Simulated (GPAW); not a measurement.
# Screening of a field by 1T-BiSBr monolayer, part 2 of 2

How does 1T-BiSBr monolayer screen a perpendicular field?

GPAW 26.7.0; GPAW, PAW setups; layer in a repeated cell with vacuum, relaxation of atoms and in-plane cell (the session's first sound run).

So far. Step 5 (In a field): The dipole is now -0.0386 e Å, against 0.0016 in the run without a field.

## Step 8: Field on (continued)

Level of this step: GPAW, PAW setups; slab in vacuum (GPAW).

Table of electrostatic potential energy of an electron (without an applied field's), less the Fermi level, planar mean by z:

```tsv
z (Å)	electrostatic potential energy of an electron (without an applied field's), less the Fermi level, planar mean (eV)
0	5.69
2	5.95
4	5.94
6	4.34
8	-0.827
10	-7.00
12	5.23
14	5.43
16	5.43
```

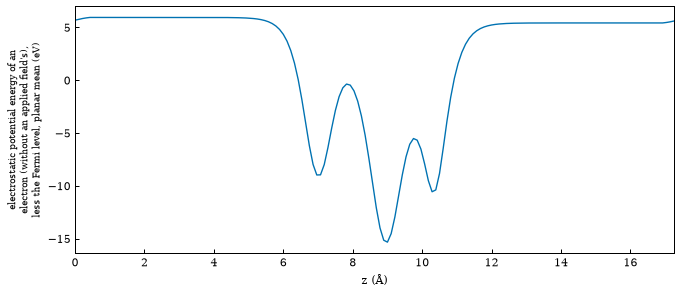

Electrostatic potential energy of an electron (without an applied field's), less the Fermi level, planar mean against z.

The dipole is now 0.0420 e Å, against 0.0016 in the run without a field.

## Step 9: Field on

run.py reads:

```python
import json
import numpy as np
from ase import Atoms
from gpaw import GPAW, PW
from gpaw.external import ConstantElectricField

slab = Atoms(
    ['Br', 'Bi', 'S'],
    positions=[
        [2.05180, 1.18461, 7.00000],
        [0.00000, 0.00000, 8.95797],
        [0.00000, 2.36920, 10.35569]],
    cell=[[4.10358, 0.0, 0.0], [-2.05179, 3.55381, 0.0], [0.0, 0.0, 17.3557]],
    pbc=[True, True, False])

slab.calc = GPAW(mode=PW(400), xc='PBE', kpts={'size': (9, 9, 1), 'gamma': True},
                 occupations={'name': 'fermi-dirac', 'width': 0.05}, nbands='160%',
                 convergence={'density': 1e-05}, maxiter=200,
                 poissonsolver={'dipolelayer': 'xy'},
                 external=ConstantElectricField(0.2, [0, 0, 1]),
                 symmetry={'tolerance': 1e-3}, txt='slab.txt')
result = {}
energy = slab.get_potential_energy()
fermi = slab.calc.get_fermi_level()
v = slab.calc.get_electrostatic_potential().mean((0, 1)) - fermi
n = slab.calc.get_pseudo_density().mean((0, 1))
L = slab.cell[2, 2]
z = np.arange(len(v)) * L / len(v)
low, high = slab.positions[:, 2].min(), slab.positions[:, 2].max()
below, above = np.interp([low - 4.8, high + 4.8], z, v)
slopes = [np.interp(x, z, np.gradient(v, z)) for x in (low - 4.8, high + 4.8)]
eps = np.array([[slab.calc.get_eigenvalues(k, s) for k in range(len(slab.calc.get_ibz_k_points()))]
                for s in range(slab.calc.get_number_of_spins())]) - fermi
top, bottom = eps[eps < 0].max(), eps[eps > 0].min()
dipole = slab.get_dipole_moment()[2]
print(f'energy {energy:.4f} eV, Fermi level {fermi:.4f} eV, dipole {dipole:.5f} e A')
print(f'potential 4.8 A off the faces, from the Fermi level: lower {below:.4f} eV, upper {above:.4f} eV')
print(f'slope of the potential there: lower {slopes[0]:.5f}, upper {slopes[1]:.5f} eV/A')
print(f'nearest levels on the mesh: {top:.4f} and {bottom:.4f} eV')
print('magnetic moment', round(slab.get_magnetic_moment(), 3))
result.update(energy=energy, fermi=fermi, dipole=dipole, below=below, above=above, slopes=slopes, edges=[top, bottom],
              z=z.tolist(), v=v.tolist(), n=n.tolist(), positions=slab.positions.tolist(),
              forces=slab.get_forces(apply_constraint=False).tolist(), moments=slab.get_magnetic_moments().tolist())
json.dump(result, open('result.json', 'w'))
```

Launch:

```bash
$ OMP_NUM_THREADS=1 OPENBLAS_NUM_THREADS=1 python run.py
```

The program printed:

```text
energy -11.9635 eV, Fermi level -2.2337 eV, dipole 0.08235 e A
potential 4.8 A off the faces, from the Fermi level: lower 6.1948 eV, upper 5.1731 eV
slope of the potential there: lower -0.00008, upper 0.00001 eV/A
nearest levels on the mesh: -0.9257 and 0.8145 eV
magnetic moment 0.0
```

Wall time 51 s (1 thread of Arm Neoverse V2, shared host); peak memory 0.3 GiB.

The dipole is now 0.0823 e Å, against 0.0016 in the run without a field.

## Step 10: In a field

run.py: that of step 9 with these lines changed.

```diff
@@ -19,3 +19,3 @@
                  poissonsolver={'dipolelayer': 'xy'},
-                 external=ConstantElectricField(0.2, [0, 0, 1]),
+                 external=ConstantElectricField(0.3, [0, 0, 1]),
                  symmetry={'tolerance': 1e-3}, txt='slab.txt')
```

The program printed:

```text
energy -11.9738 eV, Fermi level -2.2318 eV, dipole 0.12265 e A
potential 4.8 A off the faces, from the Fermi level: lower 6.4436 eV, upper 4.9219 eV
slope of the potential there: lower -0.00009, upper 0.00001 eV/A
nearest levels on the mesh: -0.9207 and 0.8099 eV
magnetic moment 0.0
```

The job ended after 51 s (1 thread; peak memory 0.3 GiB).

The dipole is now 0.123 e Å, against 0.0016 in the run without a field.

## Step 11: The series

The members are put on one axis.

This step: induced dipole against applied field (GPAW 26.7.0).

Table of dipole along the normal by field:

```tsv
field (V/Å)	dipole along the normal (e·Å)
-0.200	-0.0790
-0.100	-0.0386
-0.050	-0.0185
0.000	0.00160
0.050	0.0219
0.100	0.0420
0.200	0.0823
0.300	0.123
```

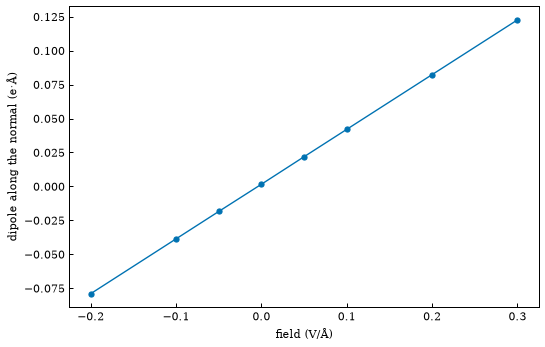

Dipole along the normal against field.

## Step 12: What came out

```
work function, upper and lower face (Fermi level placed in the gap by the smearing) : 5.683 and 5.704 eV
ionisation energy from the upper face (highest filled level on the mesh)            : 6.61 eV
electron affinity from the upper face (lowest empty Kohn-Sham level on the mesh)    : 4.86 eV
dipole along the normal                                                             : 0.00160 e Å
induced dipole per field                                                            : 0.403 e Å per V/Å
out-of-plane polarisability per area, α/(ε0 A)                                      : 5.00 Å
```

In words: The field induces 0.403 e Å per V/Å, a polarisable thickness α/(ε0 A) of 5.00 Å beside 3.36 Å between the outermost nuclei. A perfect conductor would give the distance between its two image planes; a dielectric of thickness t gives t(1 - 1/ε). The levels nearest the Fermi level on the mesh lie 1.76 eV apart, so the slab is gapped there: the smearing puts the Fermi level inside the gap, and from either face the ionisation energy is the work function plus 0.93 eV. Both are Kohn-Sham levels on the mesh, and semilocal gaps are too small, so the affinity tends to come out too large and the ionisation energy too small. The induced dipole is linear in the field over this range. With elements this heavy, spin-orbit coupling can move band edges by tenths of an eV. The small printed dipole stands for a step of -20 meV from the lower to the upper face, and the probes find -21 meV; values this small are near the numerical noise of both. The layer's cell and atoms come from the relaxation; spin-orbit coupling and temperature are left out.

[Logs are printed without paths, hosts, clocks, repeated set-up lines and the standing remarks that a program may print on its own settings, such as how far it seeks lower states.]

[Hosts, paths, dates, database ids (printed as entryN), source tags and the programs' standing remarks are cut or masked in the printed files.]
